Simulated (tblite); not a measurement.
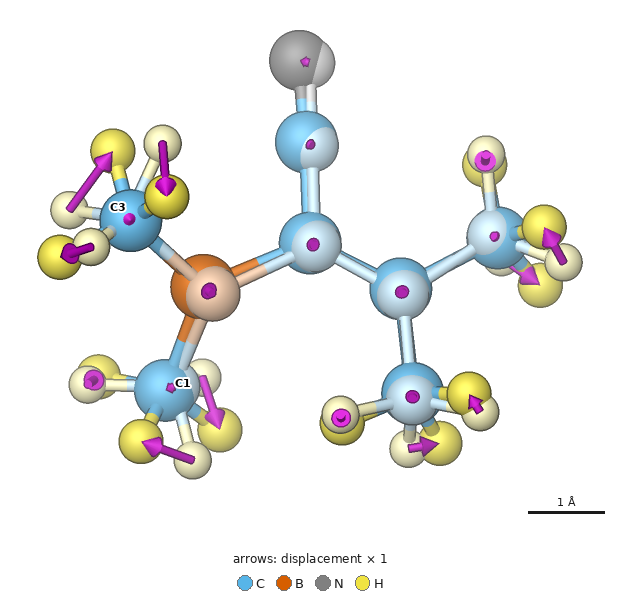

This is a relaxation of C$_{7}$H$_{12}$BN. The starting structure is drawn faded, the final one solid; purple arrows show the displacements, at their true length. The two geometries are superimposed by the best rigid fit.

The picture is a ball-and-stick view, seen face on.

Method: GFN2-xTB geometry optimisation, gas phase (tblite). 

What did the optimiser do to the structure, and how much energy did it gain?

The energy falls by 0.893 eV in 173 geometry steps. The largest move after the best rigid fit is that of an H atom, 1.17 Å. Largest moves by element: H 1.17 Å, B 0.28 Å, C 0.19 Å, N 0.13 Å. Among the contacts that change: C–H 1.135 → 1.090 Å, C–N 1.185 → 1.149 Å, C–C 1.434 → 1.413 Å, C–C 1.331 → 1.349 Å. Among the angles between lasting bonds that change: C–C–C 115.3° → 122.9°, C–C–C 121.4° → 114.6°, B–C–H 108.6° → 115.1°. Among other motions, groups turn about C–C by about 40°. Cost: 1.4 s on 1 thread of Intel(R) Xeon(R) 6975P-C, with other jobs on the host.
